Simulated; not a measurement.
**Single-point calculation, with input and output: TiAl**

TiAl (4 atoms in the cell), set up with DFT, PBE, plane waves, PAW.

The structure was made by swapping elements on the sites of another compound; it need not be a known phase.

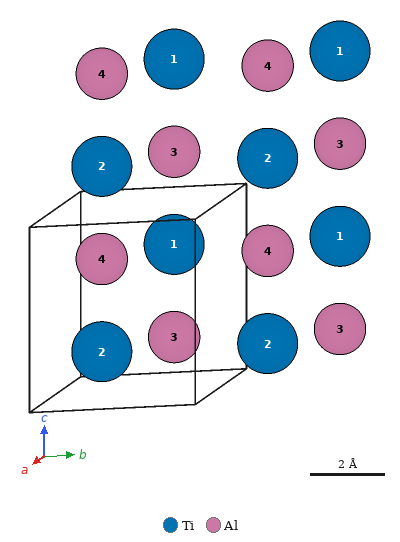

*The structure as given in the input (spheres-only view of the cell of the calculation, repeated 1 × 2 × 2, seen slightly off an axis; atoms are numbered from 1 in the order of the input).*

**Outcome**

```tsv
quantity	value
outcome	refused by the program
space group (tolerance 0.01 Å)	P6₃/mmc (194)
hardware	1 thread of Intel Xeon (Granite Rapids), 192 GiB of memory available, shared host
```

**What went wrong**

The input was spoiled on purpose: a misspelt key (`crystal.lattice`). The program refused the input: “YAML parse error: error: line 2 column 3: unknown field `lattic`, expected one of checkpoint, saddle_side, structure_sha256, lattice, periodic, space_group, setting, atoms, reduce_to_primitive, conventional_axes, supercell, defects, symmetry, host --> <input>:2:3 | 1 | crystal: 2 | lattic: | ^ unknown field `lattic`, …”

**Input file**
```yaml
crystal:
  lattic:
    - [4.6221798529, 0.0, 0.0]
    - [-2.3110899264, 4.0029251734, 0.0]
    - [0.0, 0.0, 5.1687452305]
  atoms:
    - { symbol: Ti, position: [0.3333333333, 0.6666666667, 0.75] }
    - { symbol: Ti, position: [0.6666666667, 0.3333333333, 0.25] }
    - { symbol: Al, position: [0.3333333333, 0.6666666667, 0.25] }
    - { symbol: Al, position: [0.6666666667, 0.3333333333, 0.75] }
basis:
  ecutwfc: 420
kpoints:
  mp_grid: { grid: [12, 12, 10] }
hamiltonian:
  xc: pbe
scf:
  occupations: { method: gaussian, width: 0.1 }
  max_iter: 50
output:
  forces: true
  eigenvalues: true
  stress: true
```

Command:
```bash
dft run input.yaml --threads 1 --pin off --max-ram 2560MiB --backend cpu --events-out ev --progress --plain --runs-dir out
```

**Log**
```
Error: YAML parse error: error: line 2 column 3: unknown field `lattic`, expected one of checkpoint, saddle_side, structure_sha256, lattice, periodic, space_group, setting, atoms, reduce_to_primitive, conventional_axes, supercell, defects, symmetry, host
 --> <input>:2:3
  |
1 | crystal:
2 |   lattic:
  |   ^ unknown field `lattic`, expected one of checkpoint, saddle_side, structure_sha256, lattice, periodic, space_group, setting, atoms, reduce_to_primitive, conventional_axes, supercell, defects, symmetry, host
3 |     - [4.6221798529, 0.0, 0.0]
4 |     - [-2.3110899264, 4.0029251734, 0.0]
  |
```

Time and hardware: the run behind this (4 atoms in its input) lasted 0.02 s of wall time on one thread of Intel Xeon 6975P-C (Granite Rapids). The machine was shared with other jobs. The program was a development build.
